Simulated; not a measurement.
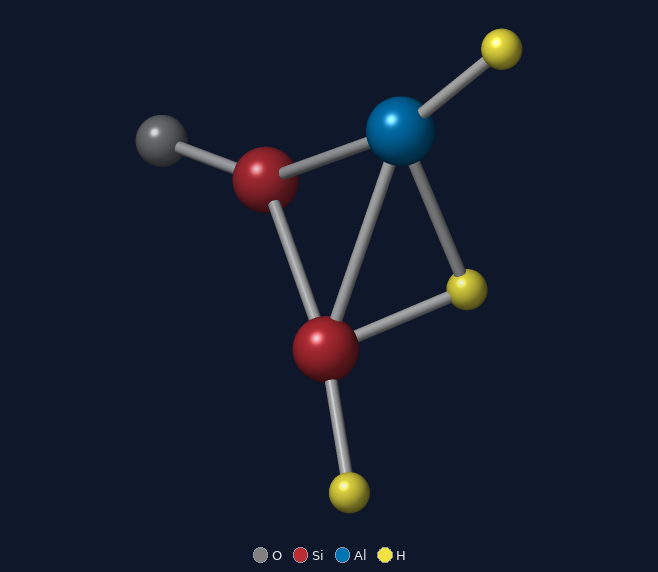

Ball-and-stick drawing of a structure. Every bond is drawn as one stick, whatever its order.

The computed structure is the end point of a PBE0-D4/def2-TZVP optimisation. No frequency run is at hand to confirm it as a minimum.

Question: Give the formula.

Answer: AlH3OSi2, 7 atoms: 1 aluminium, 3 hydrogen, 1 oxygen and 2 silicon.

Question: What is the point group of this geometry?

Answer: C1.

Question: How many sets of symmetry-equivalent atoms are there?

Answer: 7: 1 O, 1 Si, 1 Al, 1 Si, 1 H, 1 H, 1 H.

Question: How many bonds of each kind are drawn?

Answer: 2 Al–H, 2 Al–Si, 2 Si–H, 1 O–Si, 1 Si–Si. Sticks follow a distance rule.

The PBE0-D4/def2-TZVP run behind this (7 atoms in its input) needed 34 s of wall time on 2 threads of Arm Neoverse V2. The host was shared with other jobs. The program was a development build.
